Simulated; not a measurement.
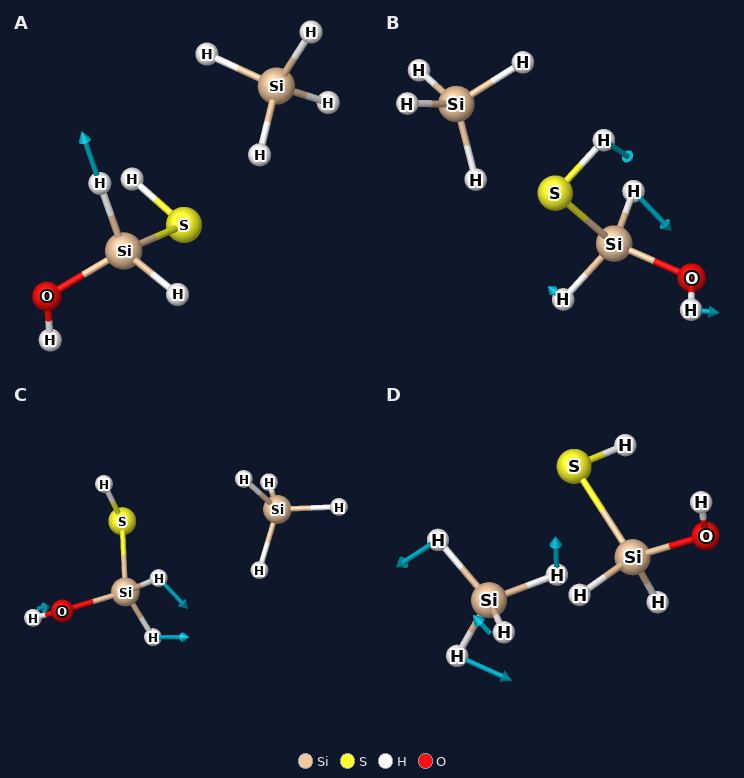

4 normal modes of one molecule or complex, as arrows. Harmonic vibrations computed with RKS PBE0-D4/def2-TZVP at a stationary point of the same level.

### Match the panels to the wavenumbers 155 cm⁻¹, 793 cm⁻¹, 950 cm⁻¹, 2268 cm⁻¹.

A: 2268 cm⁻¹, Si–H stretching
B: 793 cm⁻¹, angle bending
C: 950 cm⁻¹, H–Si–H bending
D: 155 cm⁻¹

Time and hardware: a run of the PBE0-D4/def2-TZVP vibrational analysis behind this (12 atoms in its input) took 4.3 min on 4 threads of Intel Xeon Platinum 8259CL. The host was shared with other jobs. The program was a development build.
